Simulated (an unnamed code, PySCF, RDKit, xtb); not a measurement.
# Isomers of C3H3NO, a sample narrowed down

A sample of isomers of C3H3NO is drawn. Aim: find which of them has the lowest free energy at 298.15 K, then its properties. The sample is small against all isomers, and the most stable one of this formula need not be in it.

Plan: many cheap relaxations first (GFN2-xTB), then density-functional screening, relaxation at B3LYP-D3(BJ)/def2-SVP, vibrations and a final energy. The numbers are computed, not measured.

## Step 1: Possible bonding patterns

Isomers were taken from a list of plausible structures; this is a sample, not all of them. That gives 5 candidates.

```
label         SMILES     spin
 c124        c1cnoc1  singlet
 c141        c1cocn1  singlet
 c285        N#CCC=O  singlet
 c687  N#C[C@@H]1CO1  singlet
 c930      O=CC1=NC1  singlet
```

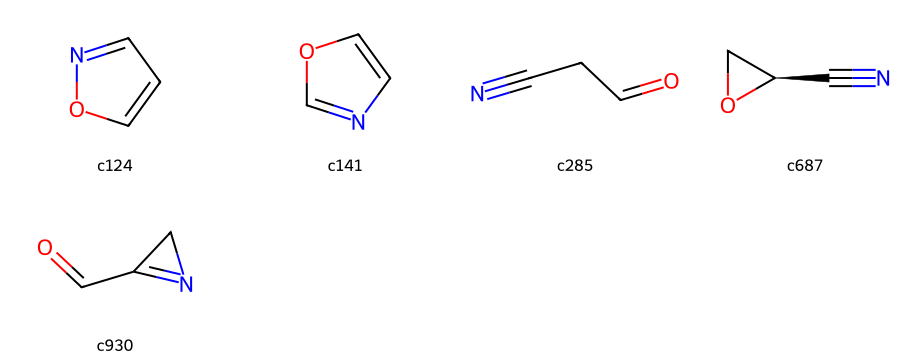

Structural formulas of the candidates.

Candidates are built by distance geometry, with a force field where one applies, in up to four conformers (letters a to d).

## Step 2: Cheap relaxation of all starts

All 7 starts are relaxed the same way. One of them, c285a (taken from a list of plausible isomers, embedded by distance geometry and MMFF94), in full:

The input, start.xyz:

```xyz
8
c285a
C     -0.065411    -0.484982    -1.239525
C     -1.005719    -1.622636    -1.495029
C     -1.604850    -1.981888    -0.200254
N      0.658826     0.440756    -1.077044
O     -2.828485    -2.239598    -0.112018
H     -1.741767    -1.358272    -2.177078
H     -0.374183    -2.455208    -1.804074
H     -0.970721    -2.066113     0.694075
```

Command:

```sh
xtb start.xyz --gfn 2 --opt
```

The log of the run (excerpt; [...] marks lines left out):

```text
* xtb version 6.7.1
[...]
          :  # basis functions                  23          :
[...]
          :  # electrons                        26          :
[...]
          :  Hamiltonian                  GFN2-xTB          :
[...]
          :  net charge                          0          :
          :  unpaired electrons                  0          :
[...]
   *** convergence criteria satisfied after 11 iterations ***
[...]
   *** GEOMETRY OPTIMIZATION CONVERGED AFTER 8 ITERATIONS ***
[...]
   *** convergence criteria satisfied after 3 iterations ***
[...]
         ::                     SUMMARY                     ::
         :::::::::::::::::::::::::::::::::::::::::::::::::::::
         :: total energy             -14.866801016725 Eh    ::
         :: gradient norm              0.000712090814 Eh/a0 ::
         :: HOMO-LUMO gap              3.838054295645 eV    ::
         ::.................................................::
         :: SCC energy               -15.098556712604 Eh    ::
         :: -> isotropic ES            0.028084487520 Eh    ::
         :: -> anisotropic ES          0.001153237232 Eh    ::
         :: -> anisotropic XC          0.018927471977 Eh    ::
         :: -> dispersion             -0.003639575979 Eh    ::
         :: repulsion energy           0.231755695879 Eh    ::
         :: add. restraining           0.000000000000 Eh    ::
         :: total charge               0.000000000000 e     ::
         :::::::::::::::::::::::::::::::::::::::::::::::::::::
[...]
        13        2.0000           -0.4357985             -11.8587 (HOMO)
        14                         -0.2947526              -8.0206 (LUMO)
[...]
     #   Z          covCN         q      C6AA      α(0)
     1   6 C        1.900     0.118    28.202     8.577
     2   6 C        3.804    -0.080    22.025     6.681
     3   6 C        2.763     0.226    23.248     7.896
     4   7 N        0.911    -0.212    25.619     7.321
     5   8 O        0.856    -0.294    19.674     5.947
     6   1 H        0.924     0.102     1.768     2.080
     7   1 H        0.924     0.104     1.745     2.066
     8   1 H        0.922     0.036     2.507     2.476
[...]
     #   Z sym  total        # sym  WBO       # sym  WBO       # sym  WBO
 ---------------------------------------------------------------------------
     1   6 C    3.950 --     4 N    2.855     2 C    1.044
     2   6 C    3.995 --     1 C    1.044     3 C    0.970     6 H    0.939
                             7 H    0.911
     3   6 C    3.917 --     5 O    1.954     2 C    0.970     8 H    0.933
     4   7 N    3.021 --     1 C    2.855
     5   8 O    2.127 --     3 C    1.954
     6   1 H    0.990 --     2 C    0.939
     7   1 H    0.989 --     2 C    0.911
     8   1 H    0.999 --     3 C    0.933
 ---------------------------------------------------------------------------
[...]
molecular dipole:
                 x           y           z       tot (Debye)
 q only:        0.275      -0.530      -0.395
   full:        0.174      -0.893      -0.472       2.605
molecular quadrupole (traceless):
[...]
          | TOTAL ENERGY              -14.866801016725 Eh   |
          | GRADIENT NORM               0.000712090814 Eh/α |
          | HOMO-LUMO GAP               3.838054295645 eV   |
           -------------------------------------------------
[...]
```

## Step 3: What the search left

7 of the 7 relaxations converged. 7 distinct structures remain:

```csv
label,start,SMILES after,spin,energy (kcal/mol)
c141a,drawn,c1cocn1,singlet,0.0
c124a,drawn,c1cnoc1,singlet,26.6
c285a,drawn,N#CCC=O,singlet,36.7
c285b,drawn,N#CCC=O,singlet,38.2
c687a,drawn,N#C[C@@H]1CO1,singlet,42.8
c930b,drawn,O=CC1=NC1,singlet,66.0
c930a,drawn,O=CC1=NC1,singlet,68.0
```

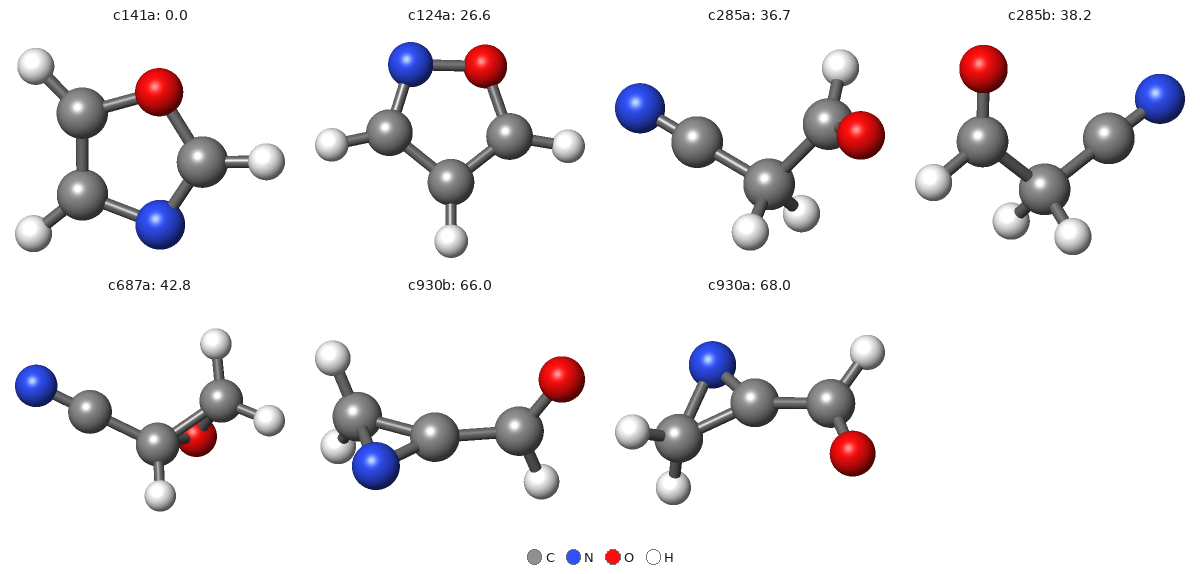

The 7 lowest minima that did not fall apart, with their GFN2-xTB energies in kcal/mol.

## Step 4: Single points on the low minima

A choice of the minima (the low ones first, few conformers of a pattern, up to a cap) and the lowest that fell apart get a single point at r2SCAN-D4/def2-SVP on the tight-binding geometry, and one at HF/STO-3G for comparison. The lowest singlets are also tried as triplets at the same geometry (label ending in t). The first, c141a:

The input, input.yaml:

```yaml
crystal:
  periodic: [false, false, false]
  atoms:
    - {symbol: C, position_ang: [-1.313939, -2.217366, -0.588936]}
    - {symbol: C, position_ang: [-0.005845, -2.324307, -0.235629]}
    - {symbol: C, position_ang: [-0.952959, -0.853914, 0.973317]}
    - {symbol: N, position_ang: [-1.898853, -1.269216, 0.199842]}
    - {symbol: O, position_ang: [0.225463, -1.449644, 0.765464]}
    - {symbol: H, position_ang: [-1.868853, -2.741410, -1.338107]}
    - {symbol: H, position_ang: [0.808111, -2.926997, -0.580561]}
    - {symbol: H, position_ang: [-1.034147, -0.099954, 1.729571]}
basis:
  gaussian:
    orbitals: def2-SVP
hamiltonian:
  xc: {name: r2SCAN}
  dispersion: d4
scf:
  lower_state_search: off
```

Command:

```sh
dft run input.yaml --threads 4 --pin off --max-ram 8700MiB --events-out events.jsonl --progress --plain --runs-dir runs
```

The log of the run (excerpt; [...] marks lines left out):

```text
Warning: RAYON_NUM_THREADS=4 ignored (pool sized by the plan → 4); use --threads N
Functional definition: r2SCAN
  name "r2SCAN"
[...]
963 factors; their error is unknown
[...]
mean field -6687.27736959 eV, -245.7529105332 hartree, gradient 2.7e-6 eV, S^2 0.000000; 0 other end points of the search recorded, 0 dependent functions left out
reference -6687.27737670 eV, -245.7529107942 hartree; 18, 18 occupied and 67, 67 virtual orbitals, 963 factors
Total energy: -6687.31354149 eV, -245.7542398258 hartree
Checks for a lower state left out: stability, starts, cluster_reference, orbital_swaps, neighbouring_geometries, increment
```

Run time: 1.6 s. Hardware: 4 threads of Intel Xeon Platinum 8488C (Sapphire Rapids), shared host.

Relative energies in kcal/mol, each column from its lowest structure that stays in one piece:

| label | SMILES | spin | GFN2-xTB | HF/STO-3G | r2SCAN-D4/def2-SVP |
| --- | --- | --- | --- | --- | --- |
| c141a | c1cocn1 | singlet | 0.0 | 0.0 | 0.0 |
| c285b | N#CCC=O | singlet | 38.2 | 14.7 | 12.1 |
| c285a | N#CCC=O | singlet | 36.7 | 14.5 | 12.4 |
| c124a | c1cnoc1 | singlet | 26.6 | 12.1 | 23.7 |
| c687a | N#C[C@@H]1CO1 | singlet | 42.8 | 23.7 | 35.8 |
| c285bt | N#CCC=O | triplet | – | – | 97.1 |
| c141at | c1cocn1 | triplet | – | – | 97.6 |

## Step 5: Relaxing the best candidates

4 candidates are relaxed at B3LYP-D3(BJ)/def2-SVP (chosen among the lowest in one piece, one conformer a pattern). The first, c141a:

input.yaml, as its differences from that of step 4:

```diff
@@ -14,6 +14,11 @@
     orbitals: def2-SVP
+magnetization:
+  spin_polarized: false
+  initial_magnetization: 0
 hamiltonian:
-  xc: {name: r2SCAN}
-  dispersion: d4
+  xc: {name: B3LYP}
+  dispersion: d3bj
 scf:
   lower_state_search: off
+relax:
+  f_tol: 0.003
```

Command:

```sh
dft run input.yaml --threads 4 --pin off --max-ram 8700MiB --events-out events.jsonl --progress --plain --runs-dir runs
```

The log of the run (excerpt; [...] marks lines left out):

```text
Warning: RAYON_NUM_THREADS=4 ignored (pool sized by the plan → 4); use --threads N
[...]
Functional definition: B3LYP
  name "B3LYP"
[...]
969 factors; integrals over basis functions are off by at most 2.4e-4 eV
[...]
mean field -6690.96008253 eV, -245.8882477373 hartree, gradient 7.5e-6 eV, S^2 0.000000; 0 other end points of the search recorded, 0 dependent functions left out
[...]
reference -6690.96028085 eV, -245.8882550254 hartree; 18, 18 occupied and 67, 67 virtual orbitals, 969 factors
relax step   1: F+E_penalty+E_count = -6691.21167301 eV  Δ(F+E_penalty+E_count) = +0.000e0 eV  max|allowed force component| = 6.418e-1 eV/Å  Δτ_max = 0.0000 Å  (15 SCF iters, accepted)
[...]
relax step   6: F+E_penalty+E_count = -6691.25844937 eV  Δ(F+E_penalty+E_count) = -7.442e-6 eV  max|allowed force component| = 8.105e-3 eV/Å  Δτ_max = 0.0008 Å  (14 SCF iters, accepted)
[...]
Total energy: -6691.25865247 eV, -245.8992199804 hartree
Atom 0 at    -1.319868    -2.221298    -0.595367 Å, force     0.000467    -0.000872    -0.000444 eV/Å
Atom 1 at    -0.008377    -2.331465    -0.244602 Å, force     0.001382     0.000907     0.001067 eV/Å
Atom 2 at    -0.969305    -0.842503     0.976770 Å, force    -0.001087     0.000084    -0.000484 eV/Å
Atom 3 at    -1.918669    -1.258241     0.202724 Å, force     0.000077     0.000150     0.000049 eV/Å
Atom 4 at     0.223147    -1.446362     0.766874 Å, force    -0.000282    -0.000267    -0.000045 eV/Å
Atom 5 at    -1.870630    -2.764173    -1.361144 Å, force    -0.000428     0.000299     0.000193 eV/Å
Atom 6 at     0.831251    -2.933660    -0.578193 Å, force    -0.000517    -0.000448    -0.000671 eV/Å
Atom 7 at    -1.008572    -0.085106     1.757899 Å, force     0.000389     0.000147     0.000334 eV/Å
Dipole moment:     0.286547    -0.126607    -0.031012 e Å
Checks for a lower state left out: stability, starts, cluster_reference, orbital_swaps, neighbouring_geometries, increment
```

Run time: 4.5 s. Hardware: 4 threads of Intel Xeon Platinum 8488C (Sapphire Rapids), shared host.

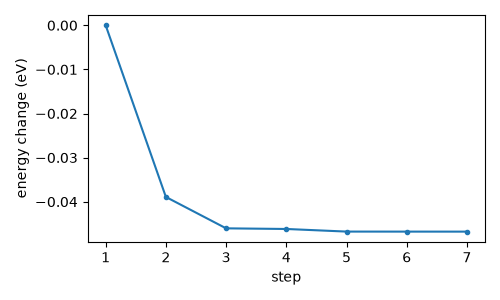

Energy along the run, all evaluated steps.

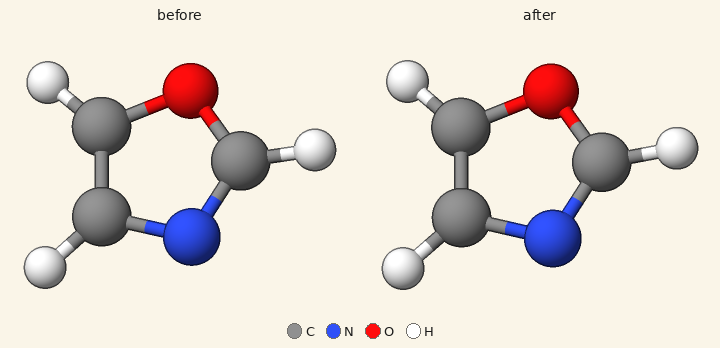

Before and after, at one scale.

After the run. Bond lengths: C1–C2 1.362 Å, C1–N4 1.387 Å, C3–N4 1.294 Å, C2–O5 1.364 Å, C3–O5 1.353 Å, C1–H6 1.088 Å, C2–H7 1.086 Å, C3–H8 1.089 Å. Some angles: C1–C2–O5 107.6°, C2–C1–N4 108.9°, C1–N4–C3 104.5°, N4–C3–O5 114.2°, C2–O5–C3 104.8°, C1–C2–H7 135.3°, O5–C2–H7 117.2°, C2–C1–H6 128.9°, N4–C1–H6 122.2°, N4–C3–H8 128.8°.

## Step 6: After refinement

```
label     spin  r2SCAN-D4/def2-SVP (kcal/mol)  B3LYP-D3(BJ)/def2-SVP, relaxed (kcal/mol)   time
c141a  singlet                            0.0                                        0.0  4.5 s
c285b  singlet                           12.1                                        7.5  4.2 s
c124a  singlet                           23.7                                       24.1  4.2 s
c687a  singlet                           35.8                                       33.5  4.5 s
```

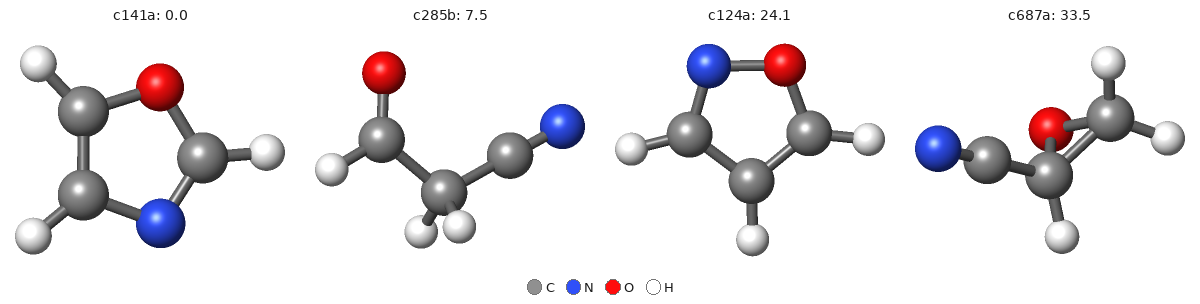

The relaxed structures, with energies at B3LYP-D3(BJ)/def2-SVP in kcal/mol.

## Step 7: Harmonic analysis of the finalists

The lowest few in one piece go on as finalists. Harmonic vibrations at B3LYP-D3(BJ)/def2-SVP test each finalist and give the zero-point energy and the thermal terms. The first, c141a:

The input, input.yaml:

```yaml
crystal:
  periodic: [false, false, false]
  atoms:
    - {symbol: C, position_ang: [-1.319868, -2.221298, -0.595367]}
    - {symbol: C, position_ang: [-0.008377, -2.331465, -0.244602]}
    - {symbol: C, position_ang: [-0.969305, -0.842503, 0.976770]}
    - {symbol: N, position_ang: [-1.918669, -1.258241, 0.202724]}
    - {symbol: O, position_ang: [0.223147, -1.446362, 0.766874]}
    - {symbol: H, position_ang: [-1.870630, -2.764173, -1.361144]}
    - {symbol: H, position_ang: [0.831251, -2.933660, -0.578193]}
    - {symbol: H, position_ang: [-1.008572, -0.085106, 1.757899]}
basis:
  gaussian:
    orbitals: def2-SVP
total_charge: 0
hamiltonian:
  xc: {name: B3LYP}
  dispersion: d3bj
scf:
  lower_state_search: off
phonons: {}
```

Command:

```sh
dft run input.yaml --threads 4 --pin off --max-ram 8700MiB --events-out events.jsonl --progress --plain --runs-dir runs
```

The log of the run (excerpt; [...] marks lines left out):

```text
Warning: RAYON_NUM_THREADS=4 ignored (pool sized by the plan → 4); use --threads N
[... 2 set-up lines as earlier in the session ...]
[...]
969 factors; integrals over basis functions are off by at most 2.6e-4 eV
[...]
mean field -6691.00458757 eV, -245.8898832672 hartree, gradient 7.8e-6 eV, S^2 0.000000; 0 other end points of the search recorded, 0 dependent functions left out
[...]
reference -6691.00478583 eV, -245.8898905532 hartree; 18, 18 occupied and 67, 67 virtual orbitals, 969 factors
[...]
969 factors; integrals over basis functions are off by at most 2.6e-4 eV
mean field -6691.00440479 eV, -245.8898765503 hartree, gradient 1.1e-6 eV, S^2 0.000000; 0 other end points of the search recorded, 0 dependent functions left out
[...]
reference -6691.00460303 eV, -245.8898838357 hartree; 18, 18 occupied and 67, 67 virtual orbitals, 969 factors
[...]
969 factors; integrals over basis functions are off by at most 2.6e-4 eV
[...]
Atom 1 at    -0.008377    -2.331465    -0.244602 Å, force     0.001306     0.000796     0.000924 eV/Å
Atom 2 at    -0.969305    -0.842503     0.976770 Å, force    -0.001090     0.000177    -0.000393 eV/Å
Atom 3 at    -1.918669    -1.258241     0.202724 Å, force     0.000040     0.000075    -0.000041 eV/Å
Atom 4 at     0.223147    -1.446362     0.766874 Å, force    -0.000219    -0.000239     0.000010 eV/Å
Atom 5 at    -1.870630    -2.764173    -1.361144 Å, force    -0.000434     0.000297     0.000188 eV/Å
Atom 6 at     0.831251    -2.933660    -0.578193 Å, force    -0.000536    -0.000435    -0.000665 eV/Å
Atom 7 at    -1.008572    -0.085106     1.757899 Å, force     0.000374     0.000145     0.000327 eV/Å
Dipole moment:     0.286547    -0.126608    -0.031013 e Å
Vibrations: 634.64 671.94 771.50 842.13 894.11 920.21 935.39 1083.53 1102.55 1147.85 1172.75 1269.34 1370.34 1536.41 1589.57 3257.33 3272.12 3298.83 cm⁻¹, zero-point energy 1.597570 eV
Checks for a lower state left out: stability, starts, cluster_reference, orbital_swaps, neighbouring_geometries, increment
```

Run time: 22 s. Hardware: 4 threads of Intel Xeon Platinum 8488C (Sapphire Rapids), shared host.

## Step 8: Zero-point energy and free-energy terms

At 298.15 K and 1 atm, ideal gas, rigid rotor and harmonic oscillator:

```csv
label,SMILES,spin,point group,lowest mode (cm⁻¹),zero-point (kcal/mol),G − E (kcal/mol)
c141a,c1cocn1,singlet,Cs,635,36.8,20.4
c285b,N#CCC=O,singlet,Cs,146,34.4,16.7
c124a,c1cnoc1,singlet,Cs,613,36.4,20.0
c687a,N#C[C@@H]1CO1,singlet,C1,216,35.1,17.6
```

Chiral structures get −RT ln 2 for their mirror image.

## Step 9: Last filter: a higher level

Single points at CCSD(T)/def2-SVP + MP2/def2-TZVPP - MP2/def2-SVP on the refined geometries decide the order.

c141a, CCSD(T)/def2-SVP:

input.yaml, as its differences from that of step 7:

```diff
@@ -6,3 +6,3 @@
     - {symbol: C, position_ang: [-0.969305, -0.842503, 0.976770]}
-    - {symbol: N, position_ang: [-1.918669, -1.258241, 0.202724]}
+    - {symbol: "N", position_ang: [-1.918669, -1.258241, 0.202724]}
     - {symbol: O, position_ang: [0.223147, -1.446362, 0.766874]}
@@ -15,7 +15,4 @@
 total_charge: 0
-hamiltonian:
-  xc: {name: B3LYP}
-  dispersion: d3bj
-scf:
-  lower_state_search: off
-phonons: {}
+correlation:
+  method: ccsd_t
+  frozen_orbitals: {H: 0, "N": 1, O: 1, C: 1}
```

Command:

```sh
dft run input.yaml --threads 4 --pin off --max-ram 8700MiB --events-out events.jsonl --progress --plain --runs-dir runs
```

The log of the run (excerpt; [...] marks lines left out):

```text
Warning: RAYON_NUM_THREADS=4 ignored (pool sized by the plan → 4); use --threads N
Functional definition: HF
  name "HF"
[...]
869 factors; integrals over basis functions are off by at most 1.3e-3 eV
[...]
mean field -6651.63501218 eV, -244.4430780575 hartree, gradient 3.1e-6 eV, S^2 0.000000; 0 other end points of the search recorded, 0 dependent functions left out; unrestricted orbitals would lower it
5 core orbitals not correlated: weight in the atoms' cores, before any rotation towards them, 1.000 or more for the frozen orbitals, at most 0.000 for the correlated occupied ones
reference -6651.63501218 eV, -244.4430780575 hartree; 13, 13 occupied and 67, 67 virtual orbitals, 869 factors
second order -19.89561233 eV of doubles, -0.00000000 eV of singles
cycle   1  -19.77949825 eV  change    1.2e-1 eV  update   1.1e-1
[...]
cycle   9  -20.48825592 eV  change   -2.3e-5 eV  update   2.9e-5
perturbative correction -0.81767848 eV, -0.0300491298 hartree
Total energy: -6672.94094657 eV, -245.2260567048 hartree
```

It took 1.4 s on 4 threads of Intel Xeon Platinum 8488C (Sapphire Rapids), shared host.

## Step 10: c141a at MP2/def2-TZVPP

The input, input.yaml:

```yaml
crystal:
  periodic: [false, false, false]
  atoms:
    - symbol: C
      position_ang: [-1.319868, -2.221298, -0.595367]
    - symbol: C
      position_ang: [-0.008377, -2.331465, -0.244602]
    - symbol: C
      position_ang: [-0.969305, -0.842503, 0.976770]
    - symbol: N
      position_ang: [-1.918669, -1.258241, 0.202724]
    - symbol: O
      position_ang: [0.223147, -1.446362, 0.766874]
    - symbol: H
      position_ang: [-1.870630, -2.764173, -1.361144]
    - symbol: H
      position_ang: [0.831251, -2.933660, -0.578193]
    - symbol: H
      position_ang: [-1.008572, -0.085106, 1.757899]
basis:
  gaussian:
    orbitals: def2-TZVPP
correlation:
  method: mp2
  frozen_orbitals: {H: 0, "N": 1, O: 1, C: 1}
```

Command:

```sh
dft run input.yaml --threads 4 --pin off --max-ram 8700MiB --events-out events.jsonl --progress --plain --runs-dir runs
```

The log of the run:

```text
Warning: RAYON_NUM_THREADS=4 ignored (pool sized by the plan → 4); use --threads N
[... 2 set-up lines as earlier in the session ...]
  exchange = exact_x
  correlation = 0
1227 factors; integrals over basis functions are off by at most 7.1e-4 eV
mean field evaluation 1: about -6656.0159 eV, gradient 3.4e1 eV
mean field evaluation 2: about -6656.3872 eV, gradient 3.4e1 eV
mean field evaluation 4: about -6659.2858 eV, gradient 5.1e0 eV
mean field evaluation 8: about -6659.3660 eV, gradient 4.1e-1 eV
mean field -6659.36701266 eV, -244.7272238341 hartree, gradient 1.9e-6 eV, S^2 0.000000; 0 other end points of the search recorded, 0 dependent functions left out; unrestricted orbitals would lower it
mean field evaluation 16: about -6659.2957 eV, gradient 1.3e0 eV
5 core orbitals not correlated: weight in the atoms' cores, before any rotation towards them, 1.000 or more for the frozen orbitals, at most 0.000 for the correlated occupied ones
reference -6659.36701266 eV, -244.7272238341 hartree; 13, 13 occupied and 179, 179 virtual orbitals, 1227 factors
second order -24.49705593 eV of doubles, -0.00000000 eV of singles
Total energy: -6683.86406858 eV, -245.6274740346 hartree
```

It took 1.5 s on 4 threads of Intel Xeon Platinum 8488C (Sapphire Rapids), shared host.

## Step 11: c285b at CCSD(T)/def2-SVP

The input, input.yaml:

```yaml
crystal:
  periodic: [false, false, false]
  atoms:
    - symbol: C
      position_ang: [-0.375560, -2.441370, -1.093874]
    - symbol: C
      position_ang: [-0.424315, -2.087192, 0.320910]
    - symbol: C
      position_ang: [-1.347374, -0.915612, 0.648568]
    - symbol: "N"
      position_ang: [-0.333584, -2.726082, -2.214678]
    - symbol: O
      position_ang: [-1.996236, -0.306551, -0.152976]
    - symbol: H
      position_ang: [-0.749429, -2.957795, 0.918914]
    - symbol: H
      position_ang: [0.588949, -1.837536, 0.684567]
    - symbol: H
      position_ang: [-1.365228, -0.667002, 1.741306]
basis:
  gaussian: {orbitals: def2-SVP}
magnetization: {spin_polarized: false, initial_magnetization: 0}
correlation: {method: ccsd_t, frozen_orbitals: {H: 0, "N": 1, O: 1, C: 1}}
```

Command:

```sh
dft run input.yaml --threads 4 --pin off --max-ram 8700MiB --events-out events.jsonl --progress --plain --runs-dir runs
```

The log of the run (excerpt; [...] marks lines left out):

```text
Warning: RAYON_NUM_THREADS=4 ignored (pool sized by the plan → 4); use --threads N
[... 2 set-up lines as earlier in the session ...]
[...]
867 factors; integrals over basis functions are off by at most 1.0e-3 eV
[...]
mean field -6651.77413645 eV, -244.4481907801 hartree, gradient 1.7e-6 eV, S^2 0.000000; 0 other end points of the search recorded, 0 dependent functions left out
5 core orbitals not correlated: weight in the atoms' cores, before any rotation towards them, 1.000 or more for the frozen orbitals, at most 0.000 for the correlated occupied ones
reference -6651.77413645 eV, -244.4481907801 hartree; 13, 13 occupied and 67, 67 virtual orbitals, 867 factors
second order -19.70100929 eV of doubles, -0.00000000 eV of singles
cycle   1  -19.57887754 eV  change    1.2e-1 eV  update   1.2e-1
[...]
cycle   9  -20.37456086 eV  change   -9.1e-6 eV  update   1.9e-5
perturbative correction -0.76135575 eV, -0.0279793077 hartree
Total energy: -6672.91005305 eV, -245.2249213888 hartree
```

It took 1.4 s on 4 threads of Intel Xeon Platinum 8488C (Sapphire Rapids), shared host.

For c141a, c124a the log finds that unrestricted Hartree-Fock orbitals lie lower, a sign to watch the closed-shell reference there.

(Continued in part 2 of 2.)
